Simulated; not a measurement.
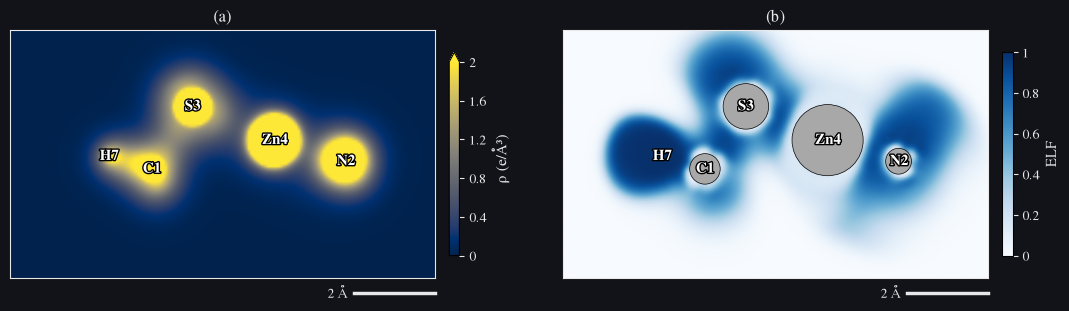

Figure. CH5NSZn. (a) total electron density; (b) ELF on the plane of atoms N2, Zn4 and S3. Grey discs cover the atomic cores in the ELF map.

Geometry: B3LYP-D3(BJ)/def2-SVP.

Method: isolated molecule in a Gaussian basis; Kohn-Sham density functional theory, functional PBE0.

The calculation's input:

```
crystal:
  periodic: [false, false, false]
  atoms:
    - {symbol: C, position_ang: [1.678534, 1.487530, -1.020535]}
    - {symbol: N, position_ang: [-2.641060, 0.269294, 0.639532]}
    - {symbol: S, position_ang: [0.130312, 1.404562, -2.021381]}
    - {symbol: Zn, position_ang: [-1.307056, 0.784420, -0.499347]}
    - {symbol: H, position_ang: [1.949235, 0.510226, -0.595941]}
    - {symbol: H, position_ang: [1.610186, 2.231503, -0.214000]}
    - {symbol: H, position_ang: [2.479993, 1.797607, -1.706194]}
    - {symbol: H, position_ang: [-2.874607, 0.911597, 1.396191]}
    - {symbol: H, position_ang: [-2.564439, -0.661893, 1.047832]}
basis:
  gaussian:
    orbitals: def2-TZVPD
hamiltonian:
  xc: pbe0
output: {forces: true, orbitals: {seedname: orbitals}}
```

Run with:

```sh
dft run input.yaml --threads 2 --pin off --max-ram 4350MiB --events-out events.jsonl --progress --plain --runs-dir runs
```

**What do the fields say about this system?**

- The plane passes through C, N, S, Zn and H nuclei.
- Zn–N (1.83 Å): ρ is about 0.9 e/Å³ halfway; the ELF peaks at about 0.85 in the valence shell of N, 0.6 Å from its nucleus, and is about 0.30 at the midpoint.
- C–S (1.85 Å): ρ at the midpoint is about 1.1 e/Å³; the ELF peaks at about 0.90 between the atoms; localised, covalent bonding.
- Zn–S (2.18 Å): ρ is about 0.68 e/Å³ halfway; the ELF peaks at about 0.85 in the valence shell of S, 0.9 Å from its nucleus, and is about 0.65 at the midpoint.
- C–H (1.10 Å): ρ is about 2 e/Å³ halfway; the ELF climbs to about 1 towards the hydrogen, as it does in any bond to H: an ordinary covalent bond to hydrogen.
- The ELF also peaks beside N2 and S3, away from the bonds: lone-pair regions.

Time and hardware: the run behind this (9 atoms in its input) took 6.6 s of wall time on 2 threads of Arm Neoverse V2. The host was shared with other jobs. The program was a development build.
